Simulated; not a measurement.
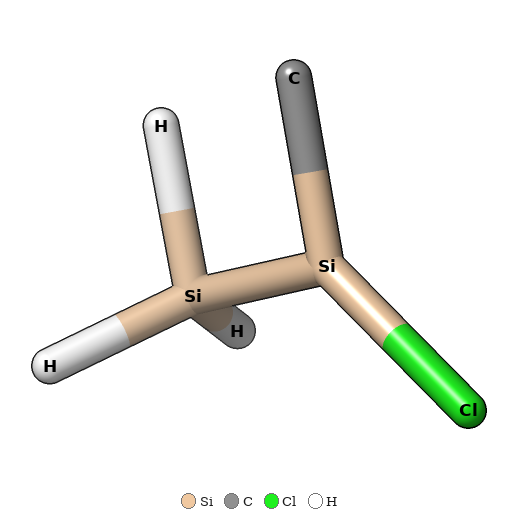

The picture shows the input geometry.

Input:

```yaml
crystal:
  periodic: [false, false, false]
  atoms:
    - {symbol: Si, position_ang: [-0.084293, 0.745494, -0.102223]}
    - {symbol: Si, position_ang: [0.492098, -0.888932, 0.372810]}
    - {symbol: C, position_ang: [-0.845568, -1.679941, -0.433477]}
    - {symbol: Cl, position_ang: [2.175802, -1.553912, 1.495238]}
    - {symbol: H, position_ang: [-1.306587, 0.052088, -0.840952]}
    - {symbol: H, position_ang: [-0.703817, 1.662473, 0.888726]}
    - {symbol: H, position_ang: [0.607393, 1.530411, -1.156788]}
basis:
  gaussian: {orbitals: def2-SVP}
hamiltonian: {xc: pbe, dispersion: d4}
relax: {f_tol: 0.03, max_steps: 250}
```

It was started with:

```sh
dft run in.yaml --threads 2 --pin off --events-out ev --progress --plain --max-ram 4352MiB
```

Output (its end):

```
mean field -29338.06163403 eV, -1078.1538789983 hartree, gradient 9.8e-6 eV, S^2 0.000000; 1 other end points of the search recorded, 0 dependent functions left out
the calculation of the forces begins
reference -29338.06166613 eV, -1078.1538801778 hartree; 27, 27 occupied and 56, 56 virtual orbitals, 919 factors
Total energy: -29338.26081055 eV, -1078.1611986005 hartree
Atom 0 at    -0.071509     1.074569    -0.115344 Å, force     0.000364    -0.002723     0.000560 eV/Å
Atom 1 at     0.833858    -0.832978     0.587599 Å, force     0.000386     0.001156     0.000786 eV/Å
Atom 2 at    -0.611331    -0.736178    -0.344019 Å, force    -0.002740     0.000092    -0.002614 eV/Å
Atom 3 at     2.002936    -2.315491     1.433471 Å, force     0.000628    -0.000519     0.000406 eV/Å
Atom 4 at    -1.457287    -1.221752    -0.854390 Å, force     0.001534     0.000973     0.001098 eV/Å
Atom 5 at    -0.837622     2.015918     0.782055 Å, force     0.000496     0.000479    -0.000484 eV/Å
Atom 6 at     0.475984     1.883593    -1.266037 Å, force    -0.000667     0.000541     0.000247 eV/Å
Dipole moment:    -0.035044     0.068247    -0.026917 e Å
```

The run behind this (7 atoms in its input) took 27 s of wall time on 2 threads of Arm Neoverse V2. The host was shared, and the program was a development build.
